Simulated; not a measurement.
# A thicker film of KBr (001) from two thinner ones

In a field along its normal an insulating film takes a dipole p. Written as a length, p/(ε₀AE), it should grow by 1 − 1/ε for each ångström added.

**Method.** Plane waves with PAW datasets (the program's set soft_2), PBEsol; rocksalt films relaxed at a bulk in-plane lattice constant near the measured one, then held in weak fields of both signs with a dipole correction (A is the cell's area, E the outer field).

| run | distance between the outer atoms (Å) | p/(ε₀AE) (Å) |
| --- | --- | --- |
| 3 units | 6.554 | 6.239 |
| 5 units | 13.098 | 10.265 |
| 8 units | 22.907 | ? |

Q: Estimate the withheld value from the rows shown.

Two rows fix a line: slope = (10.265 − 6.239) / (13.098 − 6.554) = 0.6152, intercept 2.2070. That slope means ε = 1/(1 − 0.6152) = 2.60. At 22.907 it gives 0.6152 × 22.907 + 2.2070 = 16.299 Å, beyond the rows fitted. Rounding of the rows alone allows about ±0.003 Å there; two rows can't show whether the line holds.

The run itself gives 16.306 Å: a miss of +0.007 Å, or 0.0 % of the value. The length is met to within 1 %, though ε is more sensitive than the length: the two thickest films give ε = 2.60.

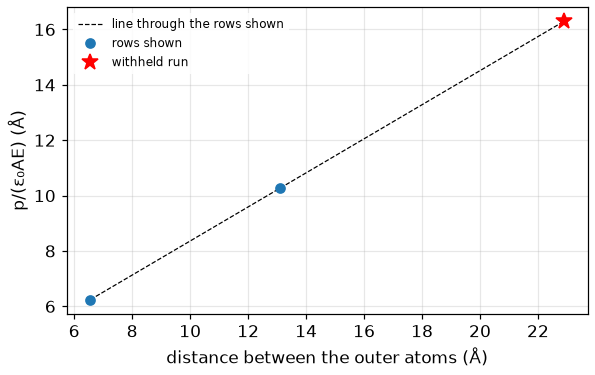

The fit and the withheld run.

**Limits.** This is the electronic response alone. A unit is one step of the cut along the normal (a plane, a pair of planes or a cell), and the layers relax along it, away from their bulk spacing where the functional's lattice constant differs from the one held.

Wall times in the study that this comes from, which may hold more runs than are used here (PBEsol, KBr, k-mesh 6×6×1, cutoff 420 eV), all on 4 threads of Arm Neoverse V1, shared host:

| run | atoms | runs | wall time |
| --- | --- | --- | --- |
| relaxation of atoms | 6 | 3 | 13 to 14 s each |
| SCF | 6 | 3 | 5.2 to 5.9 s each |
| relaxation of atoms | 10 | 3 | 25 to 29 s each |
| SCF | 10 | 3 | 12 to 13 s each |
| relaxation of atoms | 16 | 3 | 67 to 76 s each |
| SCF and DOS | 16 | 1 | 31 s |
| SCF | 16 | 2 | 34 s each |
